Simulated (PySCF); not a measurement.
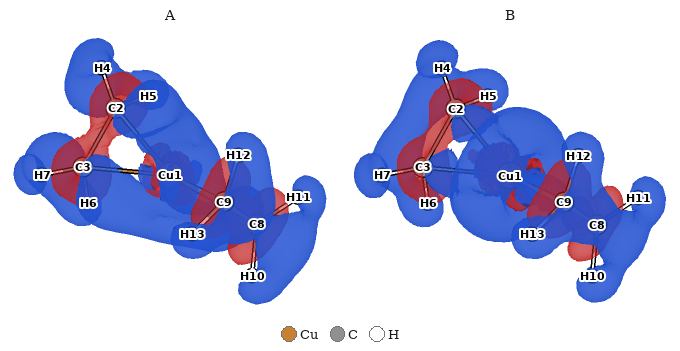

Figure 1: [Cu(C2H4)2]+ (C$_{4}$H$_{8}$Cu, charge +1). The two Fukui functions at ±0.02 e/Å³ (blue positive, red negative).

Level of theory: PBE0/def2-SVP (PySCF), at a geometry from GFN2-xTB. This is a single-reference result, which may miss multireference character in this system. No frequency check shows the geometry to be a minimum. GFN2-xTB bond lengths at metals and heavier atoms can be off by up to 0.1 Å and shapes distorted, which carries into these values.

Q: Which panel is f⁻ (electron removed) and which f⁺ (electron added)?

A: A is f⁺, B is f⁻. f⁻ (Hirshfeld-condensed) is largest on Cu1 (0.43); the vertical ionisation energy is 15.64 eV. f⁺ (Hirshfeld-condensed) is largest on Cu1 (0.18) and C2, C3, C8 and C9 (0.11 each); the vertical electron affinity is 4.46 eV (the stability of the neutral species's solution wasn't checked; rough: the basis has no diffuse functions).

Q: What chemical potential and hardness follow from the two energies?

A: μ = −(I + A)/2 = −10.05 eV and η = I − A = 11.18 eV.

Run time: the PySCF run behind this (13 atoms in its input) took 8.6 min on one thread of Intel Xeon at 2.5 GHz (Skylake/Cascade Lake). The host was shared with other jobs, which can slow a run.
